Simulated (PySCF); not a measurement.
## Geometry relaxation, with input and output: SiNH₂Cl

SiNH₂Cl, SMILES N[Si]Cl, computed with PBE0-D3(BJ)/def2-SVP geometry optimisation, gas phase (PySCF 2.14.0).

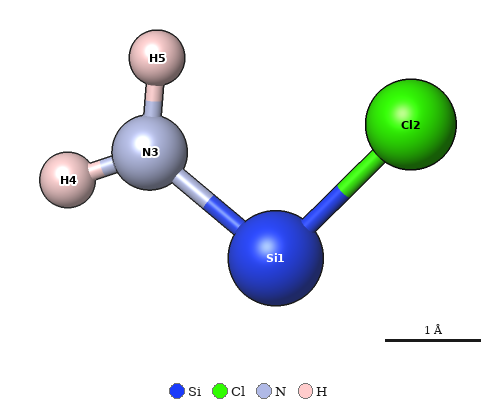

Fig. 1: The structure as given in the input (ball-and-stick view, seen at a tilt; atoms are numbered from 1 in the order of the input). Bond lengths as drawn: Cl–Si 2.08 Å, H–N 0.95 to 1.01 Å and N–Si 1.75 Å.

## Input file
```
{"job": {"xc": "PBE0", "basis": "def2-SVP", "d3": "d3bj", "grid": 2, "kind": "geom", "shake": 0.01}, "charge": 0, "multiplicity": 1}
Si     0.736778    -1.053123     0.114350
Cl     2.171250     0.454071    -0.018327
N     -0.681361    -0.030327    -0.014494
H     -1.569445    -0.379225     0.013332
H     -0.632274     0.971779    -0.115567
```

The first line tells a small driver script what to run in PySCF; the rest is the geometry in Å.

Command:
```bash
OMP_NUM_THREADS=1 python <driver script> task.json out
```

## The program's output
```
step   0  E = -805.08294755  max force = 0.077843
step   1  E = -805.08746060  max force = 0.007843
step   2  E = -805.08763463  max force = 0.002331
step   3  E = -805.08766687  max force = 0.000687
step   4  E = -805.08766865  max force = 0.000268
optimisation converged
```

## Trajectory as extended XYZ (Å, eV, eV/Å), 5 frames, from step=0 to step=4
```
5
Properties=species:S:1:pos:R:3:forces:R:3 step=0 energy=-21907.42286
Si    0.7368   -1.0531    0.1143   -1.1461   0.2218  -0.0403
Cl    2.1713    0.4541   -0.0183    0.3451   0.3380  -0.0378
N    -0.6814   -0.0303   -0.0145    4.0029   0.3060   0.0240
H    -1.5695   -0.3792    0.0133   -3.1553  -1.2310   0.0926
H    -0.6323    0.9718   -0.1156   -0.0466   0.3652  -0.0385
5
Properties=species:S:1:pos:R:3:forces:R:3 step=1 energy=-21907.54567
Si    0.7379   -1.0179    0.1294    0.4033   0.0642  -0.0079
Cl    2.2147    0.5227   -0.0359   -0.2015  -0.2208   0.0205
N    -0.6343   -0.0118    0.0464    0.0135   0.3206  -0.0448
H    -1.5743   -0.3810    0.0790   -0.2286  -0.1267   0.0236
H    -0.6174    1.0008   -0.0574    0.0132  -0.0374   0.0085
5
Properties=species:S:1:pos:R:3:forces:R:3 step=2 energy=-21907.55041
Si    0.7439   -1.0159    0.1276    0.1142   0.1199  -0.0101
Cl    2.2159    0.5132   -0.0374   -0.0981  -0.1166   0.0073
N    -0.6352   -0.0045    0.0446    0.0274   0.0091  -0.0089
H    -1.5744   -0.3875    0.0848   -0.0373  -0.0024   0.0070
H    -0.6236    1.0075   -0.0581   -0.0062  -0.0101   0.0047
5
Properties=species:S:1:pos:R:3:forces:R:3 step=3 energy=-21907.55128
Si    0.7476   -1.0126    0.1265   -0.0108   0.0290  -0.0019
Cl    2.2155    0.5067   -0.0420   -0.0153  -0.0177  -0.0030
N    -0.6352   -0.0035    0.0442   -0.0041  -0.0353   0.0027
H    -1.5760   -0.3860    0.0894    0.0341   0.0114   0.0027
H    -0.6253    1.0082   -0.0567   -0.0040   0.0127  -0.0006
5
Properties=species:S:1:pos:R:3:forces:R:3 step=4 energy=-21907.55133
Si    0.7465   -1.0123    0.1258   -0.0091   0.0021   0.0002
Cl    2.2151    0.5033   -0.0462    0.0056   0.0013  -0.0049
N    -0.6347   -0.0021    0.0450   -0.0013  -0.0138   0.0023
H    -1.5742   -0.3862    0.0928    0.0094   0.0107   0.0025
H    -0.6261    1.0099   -0.0559   -0.0046  -0.0003   0.0000
```

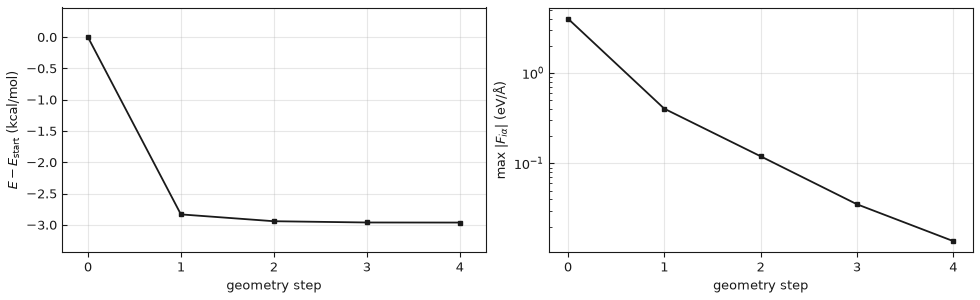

Fig. 2: Progress of the relaxation, step by step (steps are counted from 0).

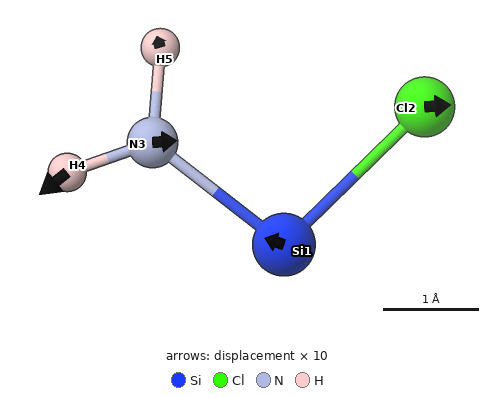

Fig. 3: The starting structure with the displacements as black arrows, magnified 10 times (ball-and-stick view, seen on its broad side). The two geometries are laid on each other by the best rigid fit. After 4 geometry steps the energy has fallen by 2.96 kcal/mol. The largest force component goes from 4 to 0.014 eV/Å. H4 moves most after the best rigid fit: 0.039 Å. By element the largest moves are H 0.039 Å, Cl 0.029 Å, N 0.027 Å, Si 0.022 Å. Among the contacts that change: N3–H4 0.955 → 1.016 Å, Si1–N3 1.753 → 1.713 Å, Si1–Cl2 2.085 → 2.117 Å, N3–H5 1.008 → 1.017 Å. Among the angles that change: Si1–N3–H5 123.2° → 125.8°. (Atoms are counted from 1 in the order of the input.)

## Key numbers

| quantity | value |
| --- | --- |
| outcome | converged |
| total energy | −805.087669 hartree |
| dipole moment | 2.88 D |
| point group | Cs |
| hardware | 1 CPU thread, shared host |
| wall time | 9.8 s |
| peak memory | 0.32 GiB |

Hardware used: one thread of Arm Neoverse N1. The machine was shared with other jobs.
